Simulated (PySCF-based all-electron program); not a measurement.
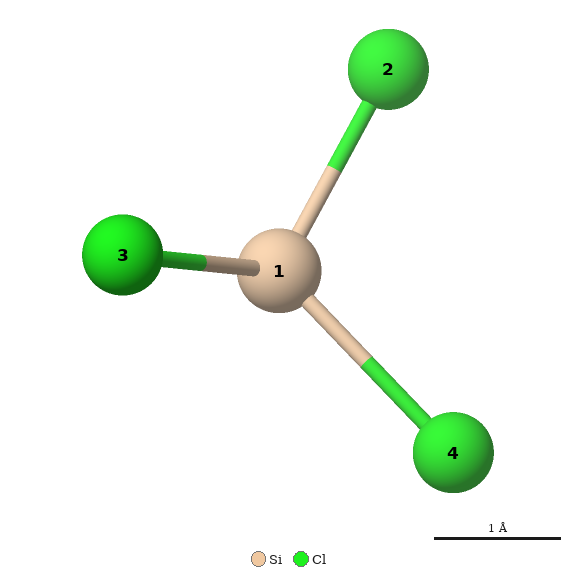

(Drawn from a calculation with PySCF-based all-electron program.)

The species is neutral and a spin doublet. Geometry: a fixed input geometry, not necessarily a minimum.

Which atoms are bonded, and how long are the bonds?

```csv
bond,length (Å),order
Si1–Cl2,1.836,single
Si1–Cl3,2.040,single
Si1–Cl4,2.040,single
```
